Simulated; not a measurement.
# CoRu2: what the fields show

The calculation's input:

```
crystal:
  lattice:
    - [2.6845106289, 0.0, 0.0]
    - [-1.3422553144, 2.3248544013, 0.0]
    - [0.0, 0.0, 12.447023849]
  atoms:
    - { symbol: Co, position: [0.3333333333, 0.6666666667, 0.75], spin: 1.5 }
    - { symbol: Co, position: [0.6666666667, 0.3333333333, 0.25], spin: 1.5 }
    - { symbol: Ru, position: [0.3333333333, 0.6666666667, 0.085341526] }
    - { symbol: Ru, position: [0.3333333333, 0.6666666667, 0.414658474] }
    - { symbol: Ru, position: [0.6666666667, 0.3333333333, 0.585341526] }
    - { symbol: Ru, position: [0.6666666667, 0.3333333333, 0.914658474] }
basis:
  ecutwfc: 420
kpoints:
  mp_grid: { grid: [18, 18, 4] }
hamiltonian:
  xc: pbe
scf:
  occupations: { method: gaussian, width: 0.1 }
output:
  forces: true
  stress: true
  eigenvalues: true
  populations: true
  write_density: true
  write_potential: true
  elf: true
  volumetric_format: npy
magnetization:
  spin_polarized: true
relax:
  adjacent_minimum: "off"
  f_tol: 0.01
  max_steps: 80
  cell: { stress_tol: 0.05 }
```

Launched as:

```sh
dft run input.yaml --threads 1 --pin off --max-ram 2560MiB --backend cpu --events-out ev --progress --plain --runs-dir out
```

Below, planes, directions and counts refer to the conventional cell (a = 2.68 Å, b = 2.68 Å, c = 12.44 Å, α = 90.00°, β = 90.00°, γ = 120.00°).

The fields are those of the relaxed geometry.

Space group P6₃/mmc; a structure generated by program, which may or may not match a known phase; the SCF solution may not be the lowest one; the program warned that another magnetic order may lie lower; spin-polarised.

These are results of DFT PBE, scalar-relativistic, plane waves, PAW, not measurements.

In a PAW calculation such maps are meaningful between the atoms, not at the nuclei.

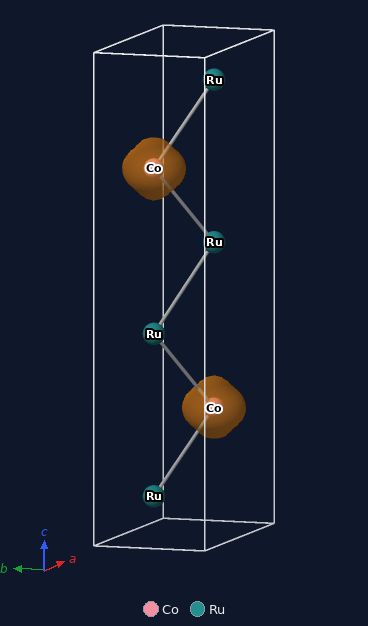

Figure 1. Isosurface of the spin density at +0.15 e/Å³ (orange), seen at an oblique angle. Sticks mark near contacts.

Q: Which atoms carry the moments, and with what signs?

A: The largest spin moments sit on Co: +1.3 μB (×2) in one cell of 6 atoms: parallel main moments (a ferromagnetic arrangement) in this solution. The cell of the calculation (6 atoms) carries 2.3 μB of net spin moment.

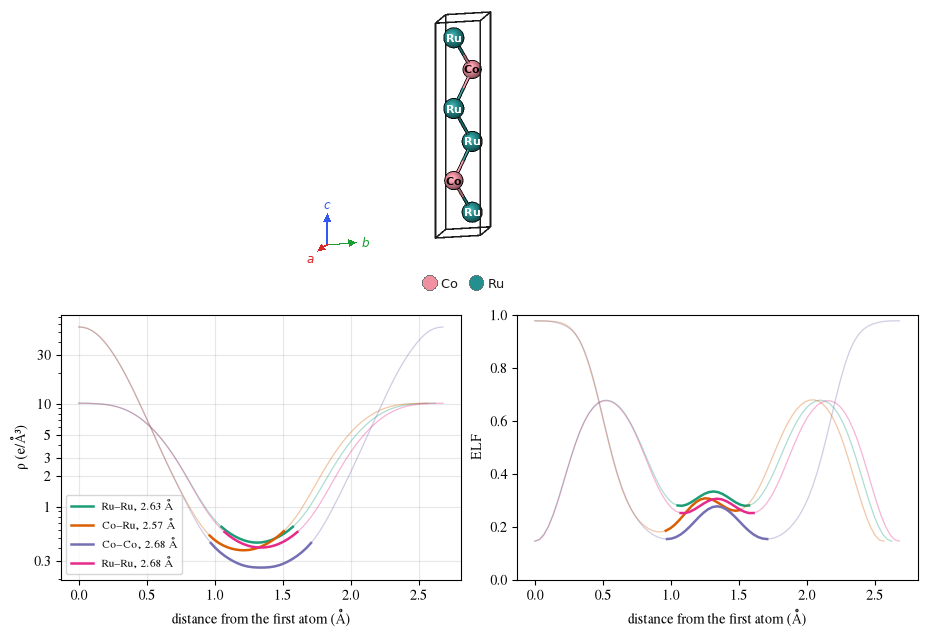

Figure 2. Valence electron density and electron localisation function along straight lines between neighbouring atoms. Thin, pale parts lie inside the atomic spheres. The structure is drawn too.

Q: Compare the contacts.

A: Ru–Ru (2.63 Å): ρ at the midpoint is about 0.45 e/Å³; the ELF is about 0.35 at the midpoint.
Co–Ru (2.57 Å): ρ is about 0.39 e/Å³ halfway; the ELF is about 0.30 at the midpoint.
Co–Co (2.68 Å): ρ is about 0.26 e/Å³ halfway; the ELF is about 0.30 at the midpoint; no localised pair shows between them.
Ru–Ru (2.68 Å): ρ at the midpoint is about 0.4 e/Å³; the ELF is about 0.30 at the midpoint.

Timing: the PBE cell relaxation behind this (6 atoms in its input) took 6.3 min of wall time on one thread of Arm Neoverse V1, with a peak memory of 0.93 GiB. The host was shared, so the time is rough. The program was a development build.
